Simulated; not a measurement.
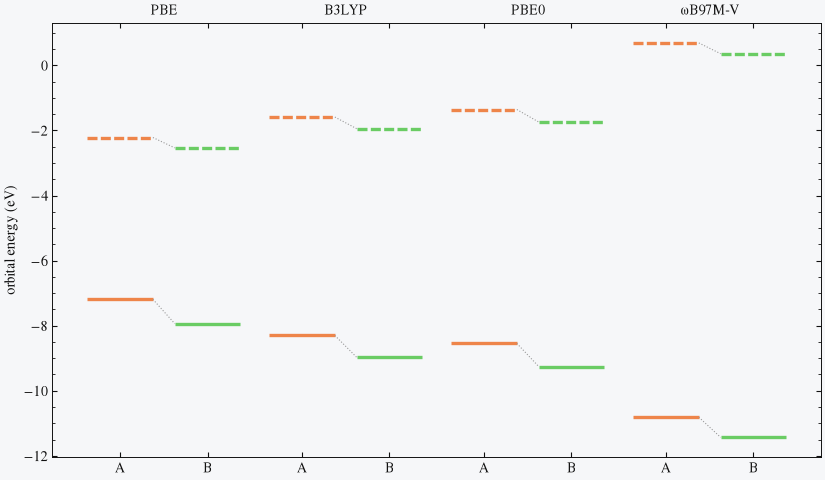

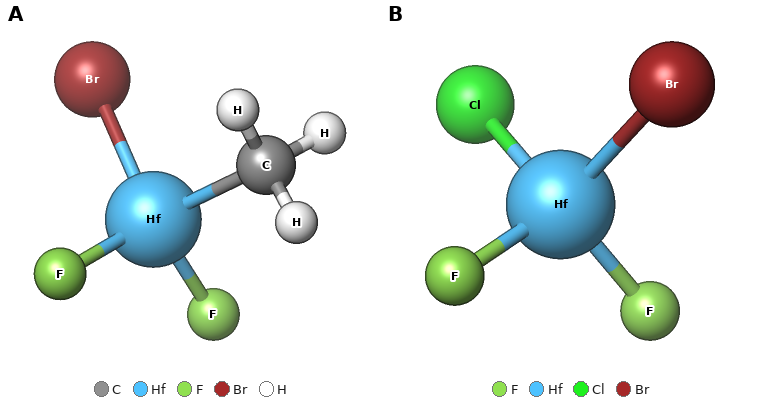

One change: A, CH₃BrF₂Hf (SMILES [CH3][Hf]([F])([F])[Br]), becomes B, HfBrClF₂ (SMILES [F][Hf]([F])([Cl])[Br]). CH₃ on Hf is replaced by Cl. HOMO (solid) and LUMO (dashed) computed in def2-TZVPP at PBE0-D4/def2-TZVP geometries, both minima by their frequencies, gas phase. Empty levels above zero depend strongly on the basis.

Question: What does the change do to HOMO and LUMO?

Answer: PBE: the HOMO falls by 0.75 eV, the LUMO falls by 0.32 eV, and the separation goes from 4.97 to 5.40 eV. B3LYP: the HOMO falls by 0.67 eV, the LUMO falls by 0.36 eV, and the separation goes from 6.71 to 7.03 eV. PBE0: the HOMO falls by 0.71 eV, the LUMO falls by 0.38 eV, and the separation goes from 7.19 to 7.51 eV. ωB97M-V: the HOMO falls by 0.62 eV, the LUMO falls by 0.33 eV, and the separation goes from 11.50 to 11.79 eV.

Question: Do the functionals agree on the effect?

Answer: They agree on the direction for both levels; the HOMO shift lies between −0.75 and −0.62 eV and the LUMO shift between −0.38 and −0.32 eV, while the separations themselves differ by up to 6.5 eV between functionals.

Known limits of this run: core potentials past krypton; spin-orbit coupling is left out, and with Hf it can shift these values.
